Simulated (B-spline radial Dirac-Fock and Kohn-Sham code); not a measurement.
Atomic Mt. Computed with a B-spline radial atomic code: Dirac partial waves in the static Dirac–Fock field with Furness–McCarthy exchange, no polarisation or absorption.

What should this plot look like? Differential cross section for elastic electron scattering against angle at 69.4 eV, computed at the marked angles.

At 69.4 eV the cross section is 98.3 bohr²/sr at 0°, 0.85 at 90° and 1.5 at 180°, with minima near 80° and 140°; the integral is 46.2 bohr². The model is rough under about 200 eV.

The computed plot:

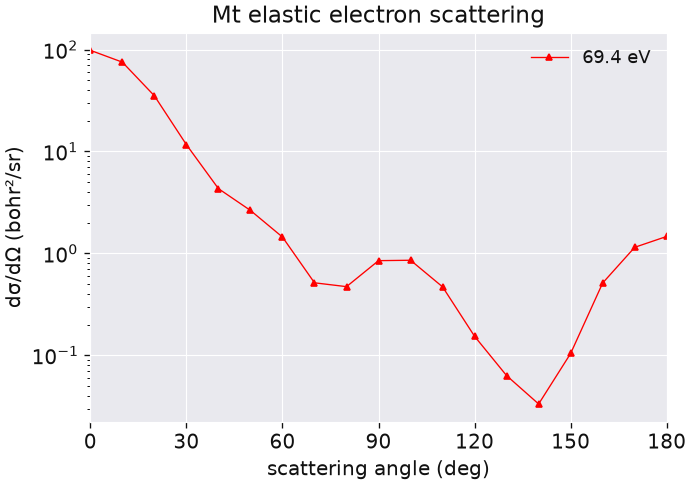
